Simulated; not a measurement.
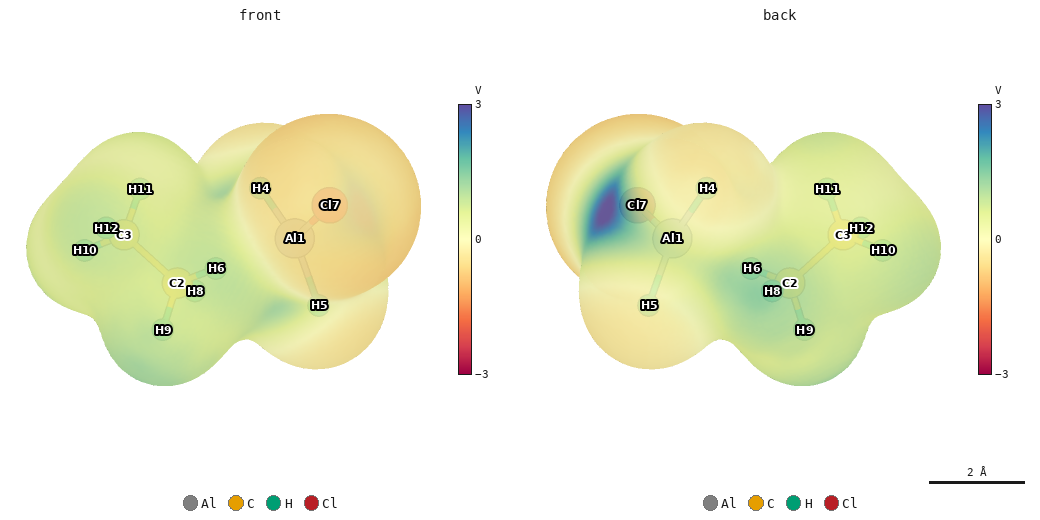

The picture shows: AlClH$_{2}$···C$_{2}$H$_{6}$. The electrostatic potential painted on the density surface at 0.002 e/bohr³, seen from the front and from behind; red is negative and blue positive.

The product side of a reaction path; geometry: PBE0-D4/def2-TZVP.

Computed with RKS PBE0-D4/def2-TZVPP.

Input file:

```
crystal:
  periodic: [false, false, false]
  atoms:
    - {symbol: Al, position_ang: [-0.911926, 1.507393, 1.080007]}
    - {symbol: C, position_ang: [0.266803, -0.090425, -0.811592]}
    - {symbol: C, position_ang: [0.548086, -1.521973, -0.399149]}
    - {symbol: H, position_ang: [-1.627495, 0.219269, 1.642717]}
    - {symbol: H, position_ang: [-1.526467, 2.484220, 0.005826]}
    - {symbol: H, position_ang: [0.771987, 0.614807, -0.129218]}
    - {symbol: Cl, position_ang: [0.767949, 2.203617, 2.159111]}
    - {symbol: H, position_ang: [-0.811706, 0.105283, -0.866133]}
    - {symbol: H, position_ang: [0.662562, 0.154921, -1.799545]}
    - {symbol: H, position_ang: [0.103414, -2.224378, -1.106525]}
    - {symbol: H, position_ang: [0.135478, -1.736947, 0.588326]}
    - {symbol: H, position_ang: [1.621416, -1.715589, -0.363721]}
basis:
  gaussian: {orbitals: def2-TZVPP}
hamiltonian: {xc: pbe0, dispersion: d4}
output: {orbitals: {seedname: orbitals}}
```

Command:

```sh
dft run in.yaml --threads 4 --pin off --events-out ev --progress --plain --max-ram 9574MiB
```

Describe the electrostatic potential map.

Answer. The most negative region (about −0.7 V) lies over Cl7, the most positive (about +2.8 V) over Al1.

Cost: the PBE0-D4/def2-TZVPP run behind this (12 atoms in its input) took 2.9 s on 4 threads of Arm Neoverse V1. The host was shared, and the program was a development build.
